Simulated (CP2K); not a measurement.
# Core excitations of 4-mercaptopyridine, part 2 of 2

Where do the core excitations of 4-mercaptopyridine lie (C K edge), and which settings decide that?

CP2K 2026.2; core excitations of 4-mercaptopyridine by linear-response TDDFT with core-valence separation.

So far. Step 2 (Geometry): The optimisation converged. Bond lengths (Å): S1–C2 1.761, C2–C3 1.404, C2–C7 1.403, C3–C4 1.394, C4–N5 1.345, N5–C6 1.345, C6–C7 1.396, S–H 1.351, C–H 1.090 to 1.093.

**4. GW2X correction, C K edge**

Level of this step: core excitations by linear-response TDDFT with core-valence separation, all-electron GAPW, PBEh(45%), GW2X correction of the core level (CP2K).

Changed: GW2X switched on. The orbitals of the earlier run with this functional and basis are copied in, so most of the SCF is skipped.

The input, run.inp:

```
&GLOBAL
  PROJECT mol
  RUN_TYPE ENERGY
  PRINT_LEVEL LOW
  PREFERRED_DIAG_LIBRARY SCALAPACK
&END GLOBAL
&FORCE_EVAL
  &DFT
    BASIS_SET_FILE_NAME EMSL_BASIS_SETS
    POTENTIAL_FILE_NAME POTENTIAL
    AUTO_BASIS RI_XAS MEDIUM
    CHARGE 0
    &MGRID
      CUTOFF 300
      REL_CUTOFF 50
      NGRIDS 5
    &END MGRID
    &QS
      METHOD GAPW
    &END QS
    &POISSON
      PERIODIC NONE
      PSOLVER WAVELET
    &END POISSON
    &SCF
      SCF_GUESS RESTART
      EPS_SCF 1.0E-07
      MAX_SCF 60
    &END SCF
    &XC
      &XC_FUNCTIONAL
        &HYB_GGA_XC_PBEH
          _BETA 0.45
        &END HYB_GGA_XC_PBEH
      &END XC_FUNCTIONAL
      &HF
        FRACTION 0.45
        &MEMORY
          MAX_MEMORY 4800
        &END MEMORY
      &END HF
    &END XC
    &XAS_TDP
      &DONOR_STATES
        DEFINE_EXCITED BY_INDEX
        ATOM_LIST 2 3 4
        STATE_TYPES 1s 1s 1s
        N_SEARCH 11
        LOCALIZE
      &END DONOR_STATES
      TAMM_DANCOFF T
      N_EXCITED 30
      GRID C 150 200
      &KERNEL
        RI_REGION 3
        &XC_FUNCTIONAL
          &HYB_GGA_XC_PBEH
            _BETA 0.45
          &END HYB_GGA_XC_PBEH
        &END XC_FUNCTIONAL
        &EXACT_EXCHANGE
          FRACTION 0.45
        &END EXACT_EXCHANGE
      &END KERNEL
      &GW2X
      &END GW2X
    &END XAS_TDP
    &LOCALIZE
    &END LOCALIZE
  &END DFT
  &SUBSYS
    &CELL
      ABC 14 14 14
      PERIODIC NONE
    &END CELL
    &TOPOLOGY
      &CENTER_COORDINATES
      &END CENTER_COORDINATES
    &END TOPOLOGY
    &COORD
      S     2.513033   -0.799336    0.266220
      C     0.833988   -0.299468    0.087603
      C    -0.159510   -1.291240    0.111599
      C    -1.493569   -0.908672   -0.023551
      N    -1.907388    0.361867   -0.174502
      C    -0.942253    1.298887   -0.196540
      C     0.422602    1.031497   -0.075234
      H     3.049851    0.438187    0.197640
      H     0.098130   -2.342831    0.236130
      H    -2.278215   -1.668749   -0.006553
      H    -1.280009    2.331377   -0.317967
      H     1.143341    1.848481   -0.104844
    &END COORD
    &KIND S
      BASIS_SET aug-cc-pVDZ
      POTENTIAL ALL
    &END KIND
    &KIND C
      BASIS_SET aug-cc-pVDZ
      POTENTIAL ALL
    &END KIND
    &KIND N
      BASIS_SET aug-cc-pVDZ
      POTENTIAL ALL
    &END KIND
    &KIND H
      BASIS_SET aug-cc-pVDZ
      POTENTIAL ALL
    &END KIND
  &END SUBSYS
&END FORCE_EVAL
```

On the command line:

```bash
$ OMP_NUM_THREADS=2 cp2k.psmp -i run.inp -o run.out
```

Numbers of over 12 decimals in the logs are rounded to 6 here.

The program printed:

```text
 [... SCF ...]
 Total energy:                                              -646.126006
 [...]
  # Start of calculations for donor state of type 1s for atom   3 of kind C
    The following localized MO(s) have been associated with the donor state(s)
    based on the overlap with the components of a minimal STO basis:
                                             Spin   MO index     overlap(sum)
                                                1          7          0.97704
    The next best overlap for spin 1 is 0.00000 for MO with index    1
    Mulliken population analysis retricted to the associated MO(s) yields:
                                                  Spin  MO index     charge
                                                     1         7      0.975
    - GW2X correction for donor MO with spin  1 and MO index    7:
                             iteration                convergence (eV)
                                     1                       11.201499
                                     2                        2.245007
                                     3                        0.034174
                                     4                        0.000007
      Final GW2X shift for this donor MO (eV):   5.624618
    Calculations done:
    First singlet XAS excitation energy (eV):                287.161420
    Ionization potentials for XPS (GW2X):                    292.149386
  # Start of calculations for donor state of type 1s for atom   4 of kind C
    The following localized MO(s) have been associated with the donor state(s)
    based on the overlap with the components of a minimal STO basis:
                                             Spin   MO index     overlap(sum)
                                                1          5          0.98449
    The next best overlap for spin 1 is 0.00000 for MO with index    1
    Mulliken population analysis retricted to the associated MO(s) yields:
                                                  Spin  MO index     charge
                                                     1         5      0.984
    - GW2X correction for donor MO with spin  1 and MO index    5:
                             iteration                convergence (eV)
[...]
Final GW2X shift for this donor MO (eV):   5.755412
    Calculations done:
    First singlet XAS excitation energy (eV):                287.462762
    Ionization potentials for XPS (GW2X):                    292.966071
  # Computing the RI 3-center Exchange integrals for batch    2(/   2) of 1 atoms of kind: C
  # Start of calculations for donor state of type 1s for atom   2 of kind C
    The following localized MO(s) have been associated with the donor state(s)
    based on the overlap with the components of a minimal STO basis:
                                             Spin   MO index     overlap(sum)
                                                1          3          0.97778
    The next best overlap for spin 1 is 0.00000 for MO with index    1
    Mulliken population analysis retricted to the associated MO(s) yields:
                                                  Spin  MO index     charge
                                                     1         3      0.976
    - GW2X correction for donor MO with spin  1 and MO index    3:
                             iteration                convergence (eV)
[...]
3                        0.040260
                                     4                        0.000010
      Final GW2X shift for this donor MO (eV):   5.162707
    Calculations done:
    First singlet XAS excitation energy (eV):                287.306650
    Ionization potentials for XPS (GW2X):                    293.021546
  !===========================================================================!
  !     End of TDDFPT driven X-rays absorption spectroscopy calculations      !
  !===========================================================================!
 ENERGY| Total FORCE_EVAL ( QS ) energy [hartree]           -644.238247
```

The job ended after 51 s (2 threads of Arm Neoverse V1, shared host; peak memory 2.7 GiB; 89 s of CPU time).

The closing ENERGY line (-644.238 Ha) differs from the SCF total energy (-646.126 Ha); it is printed after the GW2X step and isn't used here.

Against PBEh(45%) in aug-cc-pVDZ, the leading lines move by +5.17 eV (C2, to 287.31), +5.62 eV (C3, to 287.16) and +5.75 eV (C4, to 287.46).

| atom | GW2X shift (eV) | core ionisation energy (eV) | leading line (eV) | term value (eV) |
| --- | --- | --- | --- | --- |
| C2 | 5.16 | 293.02 | 287.31 | 5.71 |
| C3 | 5.62 | 292.15 | 287.16 | 4.99 |
| C4 | 5.76 | 292.97 | 287.46 | 5.51 |

**5. Another basis, C K edge**

Changed: basis from aug-cc-pVDZ to aug-pc-1.

The input, run.inp:

```
&GLOBAL
  PROJECT mol
  RUN_TYPE ENERGY
  PRINT_LEVEL LOW
  PREFERRED_DIAG_LIBRARY SCALAPACK
&END GLOBAL
&FORCE_EVAL
  &DFT
    BASIS_SET_FILE_NAME EMSL_BASIS_SETS
    POTENTIAL_FILE_NAME POTENTIAL
    AUTO_BASIS RI_XAS MEDIUM
    CHARGE 0
    &MGRID
      CUTOFF 300
      REL_CUTOFF 50
      NGRIDS 5
    &END MGRID
    &QS
      METHOD GAPW
    &END QS
    &POISSON
      PERIODIC NONE
      PSOLVER WAVELET
    &END POISSON
    &SCF
      SCF_GUESS ATOMIC
      EPS_SCF 1.0E-07
      MAX_SCF 60
    &END SCF
    &XC
      &XC_FUNCTIONAL
        &HYB_GGA_XC_PBEH
          _BETA 0.45
        &END HYB_GGA_XC_PBEH
      &END XC_FUNCTIONAL
      &HF
        FRACTION 0.45
        &MEMORY
          MAX_MEMORY 4800
        &END MEMORY
      &END HF
    &END XC
    &XAS_TDP
      &DONOR_STATES
        DEFINE_EXCITED BY_INDEX
        ATOM_LIST 2 3 4
        STATE_TYPES 1s 1s 1s
        N_SEARCH 11
        LOCALIZE
      &END DONOR_STATES
      TAMM_DANCOFF T
      N_EXCITED 30
      GRID C 150 200
      &KERNEL
        RI_REGION 3
        &XC_FUNCTIONAL
          &HYB_GGA_XC_PBEH
            _BETA 0.45
          &END HYB_GGA_XC_PBEH
        &END XC_FUNCTIONAL
        &EXACT_EXCHANGE
          FRACTION 0.45
        &END EXACT_EXCHANGE
      &END KERNEL
    &END XAS_TDP
    &LOCALIZE
    &END LOCALIZE
  &END DFT
  &SUBSYS
    &CELL
      ABC 14 14 14
      PERIODIC NONE
    &END CELL
    &TOPOLOGY
      &CENTER_COORDINATES
      &END CENTER_COORDINATES
    &END TOPOLOGY
    &COORD
      S     2.513033   -0.799336    0.266220
      C     0.833988   -0.299468    0.087603
      C    -0.159510   -1.291240    0.111599
      C    -1.493569   -0.908672   -0.023551
      N    -1.907388    0.361867   -0.174502
      C    -0.942253    1.298887   -0.196540
      C     0.422602    1.031497   -0.075234
      H     3.049851    0.438187    0.197640
      H     0.098130   -2.342831    0.236130
      H    -2.278215   -1.668749   -0.006553
      H    -1.280009    2.331377   -0.317967
      H     1.143341    1.848481   -0.104844
    &END COORD
    &KIND S
      BASIS_SET aug-pc-1
      POTENTIAL ALL
    &END KIND
    &KIND C
      BASIS_SET aug-pc-1
      POTENTIAL ALL
    &END KIND
    &KIND N
      BASIS_SET aug-pc-1
      POTENTIAL ALL
    &END KIND
    &KIND H
      BASIS_SET aug-pc-1
      POTENTIAL ALL
    &END KIND
  &END SUBSYS
&END FORCE_EVAL
```

The program printed:

```text
 [... SCF ...]
 Total energy:                                              -646.047311
 [...]
  # Start of calculations for donor state of type 1s for atom   3 of kind C
    The following localized MO(s) have been associated with the donor state(s)
    based on the overlap with the components of a minimal STO basis:
                                             Spin   MO index     overlap(sum)
                                                1          7          0.98898
[...]
Mulliken population analysis retricted to the associated MO(s) yields:
                                                  Spin  MO index     charge
                                                     1         3      0.985
    Calculations done:
    First singlet XAS excitation energy (eV):                281.878488
  !===========================================================================!
  !     End of TDDFPT driven X-rays absorption spectroscopy calculations      !
  !===========================================================================!
 ENERGY| Total FORCE_EVAL ( QS ) energy [hartree]           -646.047311
```

Run time: 2 min. Hardware: 2 threads; peak memory 2.6 GiB.

Against PBEh(45%) in aug-cc-pVDZ, the leading lines move by -0.26 eV (C2, to 281.88), -0.24 eV (C3, to 281.30) and -0.26 eV (C4, to 281.45); the strength of C2's goes from 0.0586 to 0.0611.

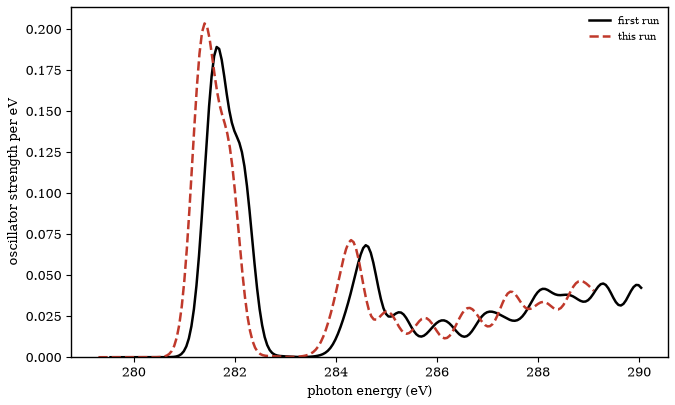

This run beside the first.

**6. Another input, C K edge**

In this try the input is made faulty on purpose, to show what that does.

The input, run.inp:

```
&GLOBAL
  PROJECT mol
  RUN_TYPE ENERGY
  PRINT_LEVEL LOW
  PREFERRED_DIAG_LIBRARY SCALAPACK
&END GLOBAL
&FORCE_EVAL
  &DFT
    BASIS_SET_FILE_NAME EMSL_BASIS_SETS
    POTENTIAL_FILE_NAME POTENTIAL
    AUTO_BASIS RI_XAS MEDIUM
    CHARGE 0
    &MGRID
      CUTOFF 300
      REL_CUTOFF 50
      NGRIDS 5
    &END MGRID
    &QS
      METHOD GAPW
    &END QS
    &POISSON
      PERIODIC NONE
      PSOLVER WAVELET
    &END POISSON
    &SCF
      SCF_GUESS ATOMIC
      EPS_SCF 1.0E-07
      MAX_SCF 60
    &END SCF
    &XC
      &XC_FUNCTIONAL
        &HYB_GGA_XC_PBEH
          _BETA 0.45
        &END HYB_GGA_XC_PBEH
      &END XC_FUNCTIONAL
      &HF
        FRACTION 0.45
        &MEMORY
          MAX_MEMORY 4800
        &END MEMORY
      &END HF
    &END XC
    &XAS_TDP
      &DONOR_STATES
        DEFINE_EXCITED BY_INDEX
        ATOM_LIST 2 3 4
        STATE_TYPES 1s 1s 1s
        N_SEARCH 11
        LOCALIZE
      &END DONOR_STATES
      TAMM_DANCOFF T
      N_EXCITED 30
      GRID C 150 200
      &KERNEL
        RI_REGION 3
        &XC_FUNCTIONAL
          &HYB_GGA_XC_PBEH
            _BETA 0.45
          &END HYB_GGA_XC_PBEH
        &END XC_FUNCTIONAL
        &EXACT_EXCHANGE
          FRACTION 0.45
        &END EXACT_EXCHANGE
      &END KERNEL
    &END XAS_TDP
    &LOCALIZE
    &END LOCALIZE
  &END DFT
  &SUBSYS
    &CELL
      ABC 14 14 14
      PERIODIC NONE
    &END CELL
    &TOPOLOGY
      &CENTER_COORDINATES
      &END CENTER_COORDINATES
    &END TOPOLOGY
    &COORD
      S     2.513033   -0.799336    0.266220
      C     0.833988   -0.299468    0.087603
      C    -0.159510   -1.291240    0.111599
      C    -1.493569   -0.908672   -0.023551
      N    -1.907388    0.361867   -0.174502
      C    -0.942253    1.298887   -0.196540
      C     0.422602    1.031497   -0.075234
      H     3.049851    0.438187    0.197640
      H     0.098130   -2.342831    0.236130
      H    -2.278215   -1.668749   -0.006553
      H    -1.280009    2.331377   -0.317967
      H     1.143341    1.848481   -0.104844
    &END COORD
    &KIND S
      BASIS_SET 3-21G*
      POTENTIAL ALL
    &END KIND
    &KIND C
      BASIS_SET 3-21G*
      POTENTIAL ALL
    &END KIND
    &KIND N
      BASIS_SET 3-21G*
      POTENTIAL ALL
    &END KIND
    &KIND H
      BASIS_SET 3-21G*
      POTENTIAL ALL
    &END KIND
  &END SUBSYS
&END FORCE_EVAL
```

The program printed:

```text
 [... SCF ...]
 Total energy:                                              -642.767238
 [...]
  # Start of calculations for donor state of type 1s for atom   3 of kind C
    The following localized MO(s) have been associated with the donor state(s)
    based on the overlap with the components of a minimal STO basis:
                                             Spin   MO index     overlap(sum)
                                                1          7          0.98939
[...]
Mulliken population analysis retricted to the associated MO(s) yields:
                                                  Spin  MO index     charge
                                                     1         3      0.991
    Calculations done:
    First singlet XAS excitation energy (eV):                280.917022
  !===========================================================================!
  !     End of TDDFPT driven X-rays absorption spectroscopy calculations      !
  !===========================================================================!
 ENERGY| Total FORCE_EVAL ( QS ) energy [hartree]           -642.767238
```

The job ended after 47 s (2 threads; peak memory 1.6 GiB; 70 s of CPU time).

The input has a fault: the basis is far too small. Against PBEh(45%) in aug-cc-pVDZ, the leading lines move by -1.22 eV (C2, to 280.92), -1.34 eV (C3, to 280.20) and -1.29 eV (C4, to 280.42); the strength of C2's goes from 0.0586 to 0.0556. The next line of C2 over the strength cut lies 2.40 eV higher, against 2.49.

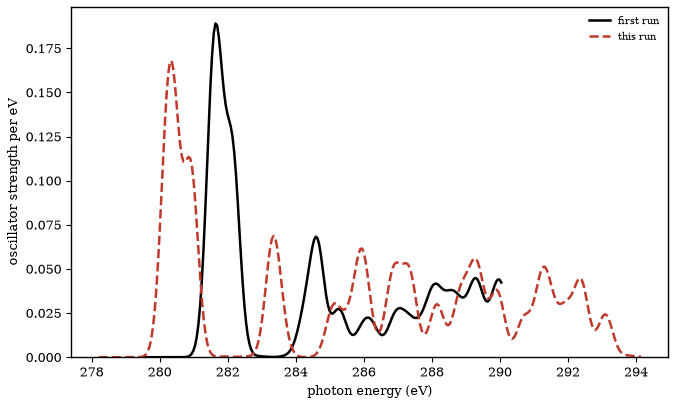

This run beside the first.

**7. The C K edge level by level**

| level | exact exchange (%) | C2 (eV) | C3 (eV) | C4 (eV) |
| --- | --- | --- | --- | --- |
| PBEh(45%) | 45 | 282.14 | 281.54 | 281.71 |
| PBEh(45%) + GW2X | 45 | 287.31 | 287.16 | 287.46 |

Leading lines.

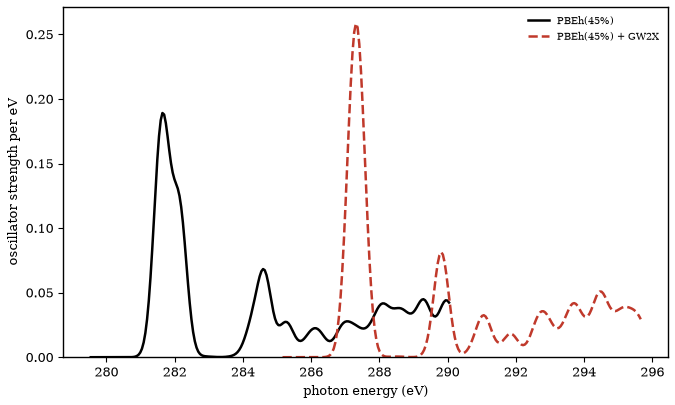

The spectrum at each level.

**8. Summary of results**

| Quantity | Value |
| --- | --- |
| C 1s ionisation energy, PBEh(45%) + GW2X | C2 293.02, C3 292.15 and C4 292.97 eV |
| C K edge, leading lines, PBEh(45%) + GW2X | C2 287.31 eV, C3 287.16 eV and C4 287.46 eV |

At PBEh(45%) + GW2X the leading lines run from C3 (bonded to 2 C and H) to C4 (bonded to C, N and H) over 0.30 eV. Not shown: PBE at the C K edge, which gave a spurious low root or one that runs against the share of exact exchange. Lines are vertical, at one geometry, with no vibrational structure. GW2X ionisation energies and lines can be off by 1 to 2 eV either way, and a good line position may hide errors that cancel. Atoms with the same bonds but other surroundings in this conformer are left out. These values hold no scalar relativity, about 0.1 eV for C 1s. Rydberg lines, and the discretised continuum above threshold, depend on the basis and the box.

[Banner, clock and machine lines of the logs are left out without a mark of their own.]

[Logs are printed without paths, hosts, clocks, repeated set-up lines and the standing remarks that a program may print on its own settings, such as how far it seeks lower states.]

[Hosts, paths, dates, database ids (printed as entryN), source tags and the programs' standing remarks are cut or masked in the printed files.]
